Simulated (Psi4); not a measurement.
# CO2: geometry relaxation

CO2, computed with M06-2X/6-311G**, RKS (Psi4 1.11).

The geometry comes from this level: PBE0-D4/def2-TZVP.

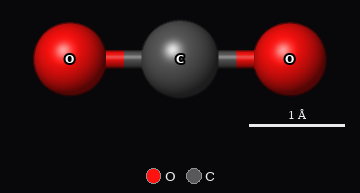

The input geometry (ball-and-stick view, seen on its broad side). Bond lengths as drawn: C–O 1.16 Å.

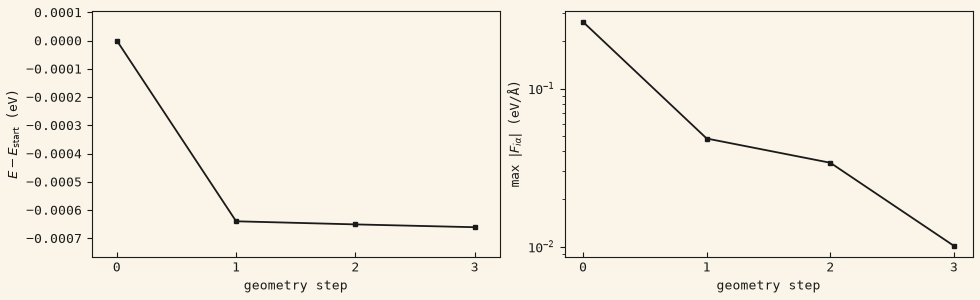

Progress of the relaxation, step by step (steps are counted from 0). The energy falls by 0.001 eV in 3 geometry steps. Largest force component: 0.26 eV/Å at the start, 0.01 eV/Å at the end. No atom moves by more than 0.005 Å after the best rigid fit.

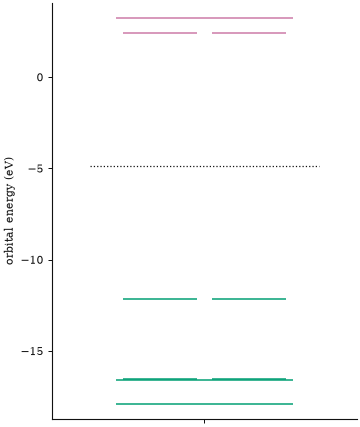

Orbital energies near the frontier; the dotted line parts filled from empty levels, and levels within 0.02 eV of each other stand side by side. Highest filled −12.17 eV, lowest empty 2.43 eV, 14.60 eV apart.

These pictures come from the run below.

**Input (run.py)**
```python
import numpy as np
from ase.calculators.psi4 import Psi4
from ase.io import read
from ase.optimize import FIRE

atoms = read('co2.xyz')
calc = Psi4(atoms=atoms, method='m06-2x', basis='6-311G**', memory='1600MB', num_threads=1, charge=0, multiplicity=1, label='psi4-calc', reference='rks')
atoms.calc = calc

opt = FIRE(atoms)
done = opt.run(fmax=0.02, steps=60)
print('converged:', done)
for s, p in zip(atoms.symbols, atoms.positions):
    print(f'{s:2s} {p[0]:12.6f} {p[1]:12.6f} {p[2]:12.6f}')
```

**File co2.xyz**
```
3
CO2
O      0.371620    -1.091900     0.088230
C      0.000120     0.000050     0.000070
O     -0.371750     1.091850    -0.088290
```

Command:
```bash
python run.py
```

**Log**
```
gradient() will perform analytic gradient computation.

   => Loading Basis Set <=

    Name: 6-311G**
    Role: ORBITAL
    Keyword: BASIS

         ---------------------------------------------------------
                                   SCF
                              RKS Reference
                        1 Threads,   1525 MiB Core
         ---------------------------------------------------------

  ==> Geometry <==

    Molecular point group: c1
    Full point group: C1

    Geometry (in Angstrom), charge = 0, multiplicity = 1:

       Center              X                  Y                   Z               Mass
    ------------   -----------------  -----------------  -----------------  -----------------
         O            0.370868500842    -1.089584136088     0.088056349520    15.994914619570
         C            0.000085395238     0.000036283875     0.000046310462    12.000000000000
         O           -0.370932567633     1.089556914530    -0.088091093409    15.994914619570

  Running in c1 symmetry.

  Rotational constants: A = 95095026.64814  B =      0.39548  C =      0.39548 [cm^-1]
  Rotational constants: A = 2850877178242.14941  B =  11856.10216  C =  11856.10212 [MHz]
  Nuclear repulsion =   58.678557322171706

  Charge       = 0
  Multiplicity = 1
  Electrons    = 22
  Nalpha       = 11
  Nbeta        = 11

  ==> Algorithm <==

  SCF Algorithm Type is DF.
  DIIS enabled.
  MOM disabled.
  Fractional occupation disabled.
  Guess Type is SAD.
  Energy threshold   = 1.00e-08
  Density threshold  = 1.00e-08
  Integral threshold = 1.00e-12

  ==> Primary Basis <==

  Basis Set: 6-311G**
    Blend: 6-311G**
    Number of shells: 24
    Number of basis functions: 54
    Number of Cartesian functions: 57
    Spherical Harmonics?: true
    Max angular momentum: 2

  ==> DFT Potential <==

   => LibXC <=

    Version 7.1.2

   => Composite Functional: M06-2X <=

    Deriv               =              1
    GGA                 =           TRUE
    Meta                =           TRUE

    Exchange Hybrid     =           TRUE
    MP2 Hybrid          =          FALSE

   => Exchange Functionals <=

    1.0000   XC_HYB_MGGA_X_M06_2X

   => Exact (HF) Exchange <=

    0.5400               HF

   => Correlation Functionals <=

    1.0000   XC_MGGA_C_M06_2X

   => LibXC Density Thresholds  <==

    XC_MGGA_C_M06_2X:  1.00E-12
    XC_HYB_MGGA_X_M06_2X:  1.00E-15

   => Molecular Quadrature <=

    Radial Scheme          =       TREUTLER
    Pruning Scheme         =           NONE
    Nuclear Scheme         =       TREUTLER

    Blocking Scheme        =         OCTREE
    BS radius alpha        =              1
    Pruning alpha          =              1
    Radial Points          =             75
    Spherical Points       =            302
    Total Points           =          64496
    Total Blocks           =            548
    Max Points             =            255
    Max Functions          =             54
    Weights Tolerance      =       1.00E-15

   => Loading Basis Set <=

    Name: (6-311G** AUX)
    Role: JKFIT
    Keyword: DF_BASIS_SCF

  ==> Integral Setup <==

  DFHelper Memory: AOs need 0.006 GiB; user supplied 0.899 GiB.
  SCF_SUBTYPE=INCORE selected. In-core MEM_DF algorithm will be used.
  Using in-core AOs.

  ==> MemDFJK: Density-Fitted J/K Matrices <==

    J tasked:                   Yes
    K tasked:                   Yes
    wK tasked:                   No
    Memory [MiB]:               920
    Algorithm:                 Core
    Schwarz Cutoff:           1E-12
    Mask sparsity (%):       1.0974
    Fitting Condition:        1E-10

   => Auxiliary Basis Set <=

  Basis Set: (6-311G** AUX)
    Blend: CC-PVTZ-JKFIT
    Number of shells: 75
    Number of basis functions: 237
    Number of Cartesian functions: 288
    Spherical Harmonics?: true
    Max angular momentum: 4

  Cached 100.0% of DFT collocation blocks in 0.219 [GiB].

  Minimum eigenvalue in the overlap matrix is 8.0690252068E-03.
  Reciprocal condition number of the overlap matrix is 2.0592965702E-03.
    Using symmetric orthogonalization.

  ==> Pre-Iterations <==

  SCF Guess: Superposition of Atomic Densities via on-the-fly atomic UHF (no occupation information).

   -------------------------
    Irrep   Nso     Nmo
   -------------------------
     A         54      54
   -------------------------
    Total      54      54
   -------------------------

  ==> Iterations <==

                           Total Energy        Delta E     RMS |[F,P]|

   @DF-RKS iter SAD:  -188.04527440277289   -1.88045e+02   0.00000e+00
   @DF-RKS iter   1:  -188.47410217709998   -4.28828e-01   1.01687e-02 ADIIS/DIIS
   @DF-RKS iter   2:  -188.41805615843850    5.60460e-02   1.27694e-02 ADIIS/DIIS
   @DF-RKS iter   3:  -188.56972627221052   -1.51670e-01   5.79487e-04 ADIIS/DIIS
   @DF-RKS iter   4:  -188.57011002675702   -3.83755e-04   1.22836e-04 ADIIS/DIIS
   @DF-RKS iter   5:  -188.57012602557720   -1.59988e-05   9.60543e-06 DIIS
   @DF-RKS iter   6:  -188.57012612926013   -1.03683e-07   1.37804e-06 DIIS
   @DF-RKS iter   7:  -188.57012613253522   -3.27509e-09   4.13356e-07 DIIS
   @DF-RKS iter   8:  -188.57012613251914    1.60867e-11   5.40250e-07 DIIS
   @DF-RKS iter   9:  -188.57012613281950   -3.00361e-10   2.88466e-08 DIIS
   @DF-RKS iter  10:  -188.57012613282103   -1.53477e-12   2.73789e-09 DIIS
  Energy and wave function converged.

  ==> Post-Iterations <==

   Electrons on quadrature grid:
      Ntotal   =   22.0000005811 ; deviation = 5.811e-07

    Orbital Energies [Eh]
    ---------------------

    Doubly Occupied:

       1A    -19.703783     2A    -19.703756     3A    -10.734050
       4A     -1.296839     5A     -1.248340     6A     -0.658922
       7A     -0.610022     8A     -0.609037     9A     -0.609037
      10A     -0.447066    11A     -0.447066

    Virtual:

      12A      0.089474    13A      0.089474    14A      0.118924
      15A      0.346087    16A      0.396159    17A      0.396159
      18A      0.556138    19A      0.696754    20A      0.751934
      21A      0.815039    22A      0.815039    23A      0.991948
      24A      0.991948    25A      1.127697    26A      1.228627
      27A      1.228632    28A      1.315650    29A      1.458382
      30A      1.458382    31A      1.597846    32A      2.535207
      33A      2.535207    34A      2.696188    35A      2.810427
      36A      2.810494    37A      2.924842    38A      2.924913
      39A      3.129605    40A      3.129605    41A      3.206099
      42A      3.629957    43A      3.659097    44A      3.686861
      45A      3.686861    46A      4.950282    47A      4.950282
      48A      5.034185    49A      5.034185    50A      5.532659
      51A      5.717370    52A     24.455340    53A     49.929325
      54A     50.155874

    Final Occupation by Irrep:
              A
    DOCC [    11 ]
    NA   [    11 ]
    NB   [    11 ]

  @DF-RKS Final Energy:  -188.57012613282103

   => Energetics <=

    Nuclear Repulsion Energy =             58.6785573221717058
    One-Electron Energy =                -373.3749761454291729
    Two-Electron Energy =                 136.9728902864484610
    DFT Exchange-Correlation Energy =     -10.8465975960119927
    Empirical Dispersion Energy =           0.0000000000000000
    VV10 Nonlocal Energy =                  0.0000000000000000
    Total Energy =                       -188.5701261328210308

Computation Completed

Properties will be evaluated at   0.000000,   0.000000,   0.000000 [a0]

Properties computed using the SCF density matrix

 Multipole Moments:

 ------------------------------------------------------------------------------------
     Multipole            Electronic (a.u.)      Nuclear  (a.u.)        Total (a.u.)
 ------------------------------------------------------------------------------------

 L = 1.  Multiply by 2.5417464519 to convert [e a0] to [Debye]
 Dipole X            :          0.0001285           -0.0000003            0.0001282
 Dipole Y            :          0.0000730           -0.0000001            0.0000729
 Dipole Z            :          0.0000714           -0.0000002            0.0000712
 Magnitude           :                                                    0.0001638

 ------------------------------------------------------------------------------------

	total time  =          3 seconds =       0.05 minutes

         ------------------------------------------------------------
                                   SCF GRAD
         ------------------------------------------------------------

  ==> Geometry <==

    Molecular point group: c1
    Full point group: C1

    Geometry (in Angstrom), charge = 0, multiplicity = 1:

       Center              X                  Y                   Z               Mass
    ------------   -----------------  -----------------  -----------------  -----------------
         O            0.370868500842    -1.089584136088     0.088056349520    15.994914619570
         C            0.000085395238     0.000036283875     0.000046310462    12.000000000000
         O           -0.370932567633     1.089556914530    -0.088091093409    15.994914619570

  Nuclear repulsion =   58.678557322171706

  ==> Basis Set <==

  Basis Set: 6-311G**
    Blend: 6-311G**
    Number of shells: 24
    Number of basis functions: 54
    Number of Cartesian functions: 57
    Spherical Harmonics?: true
    Max angular momentum: 2

  ==> DFJKGrad: Density-Fitted SCF Gradients <==

    Gradient:                    1
    J tasked:                  Yes
    K tasked:                  Yes
    wK tasked:                  No
    Integrals threads:           1
    Memory [MiB]:             1144
    Schwarz Cutoff:          1E-12
    Fitting Condition:       1E-10

   => Auxiliary Basis Set <=

  Basis Set: (6-311G** AUX)
    Blend: CC-PVTZ-JKFIT
    Number of shells: 75
    Number of basis functions: 237
    Number of Cartesian functions: 288
    Spherical Harmonics?: true
    Max angular momentum: 4

  ==> DFT Potential <==

   => LibXC <=

    Version 7.1.2

   => Composite Functional: M06-2X <=

    Deriv               =              1
    GGA                 =           TRUE
    Meta                =           TRUE

    Exchange Hybrid     =           TRUE
    MP2 Hybrid          =          FALSE

   => Exchange Functionals <=

    1.0000   XC_HYB_MGGA_X_M06_2X

   => Exact (HF) Exchange <=

    0.5400               HF

   => Correlation Functionals <=

    1.0000   XC_MGGA_C_M06_2X

   => LibXC Density Thresholds  <==

    XC_MGGA_C_M06_2X:  1.00E-12
    XC_HYB_MGGA_X_M06_2X:  1.00E-15

   => Molecular Quadrature <=

    Radial Scheme          =       TREUTLER
    Pruning Scheme         =           NONE
    Nuclear Scheme         =       TREUTLER

    Blocking Scheme        =         OCTREE
    BS radius alpha        =              1
    Pruning alpha          =              1
    Radial Points          =             75
    Spherical Points       =            302
    Total Points           =          64496
    Total Blocks           =            548
    Max Points             =            255
    Max Functions          =             54
    Weights Tolerance      =       1.00E-15

  -Total Gradient:
     Atom            X                  Y                   Z
    ------   -----------------  -----------------  -----------------
       1       -0.000076649720     0.000166826762    -0.000023490497
       2        0.000029372983     0.000029797671     0.000017499164
       3        0.000047100861    -0.000196701791     0.000005895716

	total time  =          0 seconds =       0.00 minutes
```

**Standard output**
```
Step     Time          Energy          fmax
FIRE:    0 08:17:18    -5131.253834        0.278876
FIRE:    1 08:17:21    -5131.254474        0.051603
FIRE:    2 08:17:25    -5131.254485        0.035901
FIRE:    3 08:17:28    -5131.254495        0.010405
converged: True
O      0.370858    -1.089587     0.088056
C      0.000075     0.000033     0.000046
O     -0.370943     1.089554    -0.088092
```

**Trajectory as extended XYZ (Å, eV, eV/Å), 4 frames, from step=0 to step=3**
```
3
Properties=species:S:1:pos:R:3:forces:R:3 step=0 energy=-5131.25388
O     0.3716   -1.0919    0.0882   -0.0882   0.2638  -0.0205
C     0.0001    0.0001    0.0001   -0.0026  -0.0018  -0.0015
O    -0.3718    1.0918   -0.0883    0.0908  -0.2620   0.0220
3
Properties=species:S:1:pos:R:3:forces:R:3 step=1 energy=-5131.25452
O     0.3707   -1.0893    0.0880    0.0177  -0.0483   0.0045
C     0.0001    0.0000    0.0001   -0.0026   0.0005  -0.0013
O    -0.3708    1.0892   -0.0881   -0.0150   0.0478  -0.0032
3
Properties=species:S:1:pos:R:3:forces:R:3 step=2 energy=-5131.25453
O     0.3708   -1.0894    0.0880    0.0126  -0.0335   0.0033
C     0.0001    0.0000    0.0001   -0.0022  -0.0004  -0.0011
O    -0.3709    1.0893   -0.0881   -0.0104   0.0339  -0.0022
3
Properties=species:S:1:pos:R:3:forces:R:3 step=3 energy=-5131.25454
O     0.3709   -1.0896    0.0881    0.0039  -0.0086   0.0012
C     0.0001    0.0000    0.0000   -0.0015  -0.0015  -0.0009
O    -0.3709    1.0896   -0.0881   -0.0024   0.0101  -0.0003
```

**Results in brief**

| quantity | value |
| --- | --- |
| outcome | converged |
| total energy | −188.570126 hartree |
| basis functions | 54 |
| HOMO | −12.17 eV |
| LUMO | 2.43 eV |
| dipole moment | 0.00 D |
| hardware | 1 thread of Intel Xeon @ 2.50GHz (Skylake/Cascade Lake), 12 GiB of memory available, shared host |
| wall time | 18 s |
| peak memory | 0.52 GiB |
